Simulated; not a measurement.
# Bands of WSi₂P₄ monolayer along high-symmetry lines in an electric field

WSi₂P₄ monolayer; a = 3.420 Å in the plane. Computed with PBE (a plane-wave cutoff of 420 eV and 18 × 18 × 1 k-points). The field stands at right angles to the layer. Each panel has its zero at its own valence-band top.

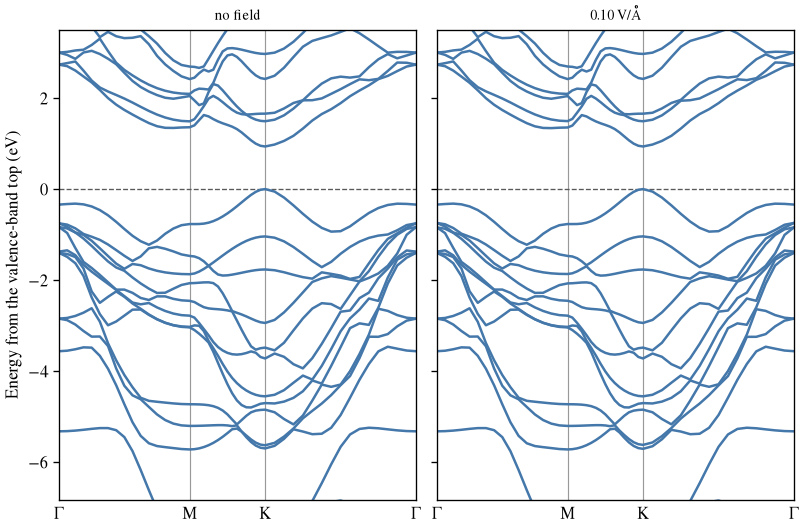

| field | gap on the path (eV) | smallest vertical gap (eV) | valence top | conduction bottom |
| --- | --- | --- | --- | --- |
| no field | 0.94 | 0.94 | K | K |
| 0.10 V/Å | 0.94 | 0.94 | K | K |

The gap on this path changes by less than 0.01 eV. PBE as a rule gives too small a gap, so the measured one is probably larger. Spin–orbit coupling is left out.

Run times and hardware (PBE-D3(BJ), Si2P4W, 7 atoms, k-mesh 18×18×1, cutoff 420 eV), all on 2 threads of Arm Neoverse V2, shared host:

| run | wall time |
| --- | --- |
| SCF, bands and DOS | 28 s |
| SCF and bands | 28 s |
